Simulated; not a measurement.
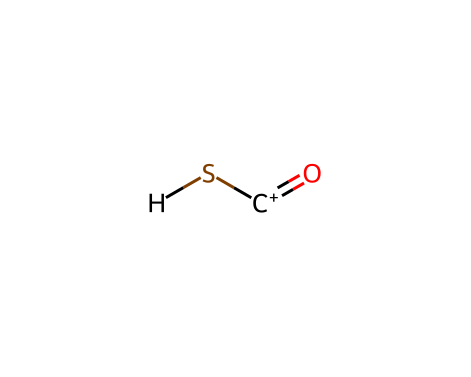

The drawing above gives the connectivity. Charge +1, singlet. The computed structure is the end point of a PBE0-D4/def2-TZVP optimisation. No frequency run is at hand to confirm it as a minimum.

Describe the 3D structure.

It has 4 atoms: 1 carbon, 1 hydrogen, 1 oxygen and 1 sulfur (CHOS⁺). SMILES: `O=[C+]S`. All atoms lie on one plane. Coordination: 1 C linear; 1 S bent.

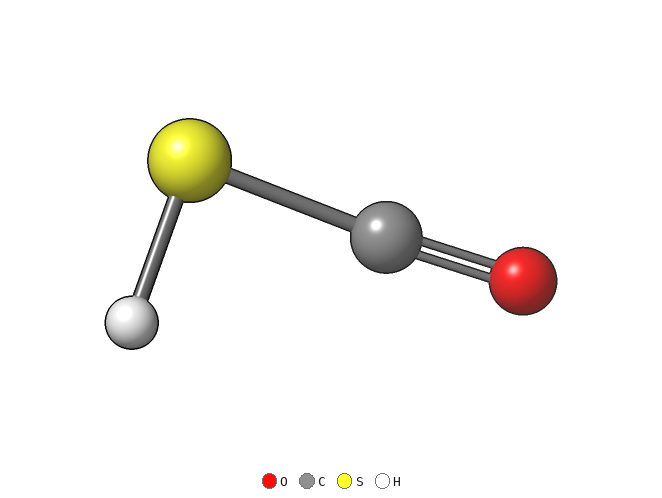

Time and hardware: the PBE0-D4/def2-TZVP relaxation behind this (4 atoms in its input) took 8 s of wall time on 2 threads of Arm Neoverse V2. The host was shared, and the program was a development build.
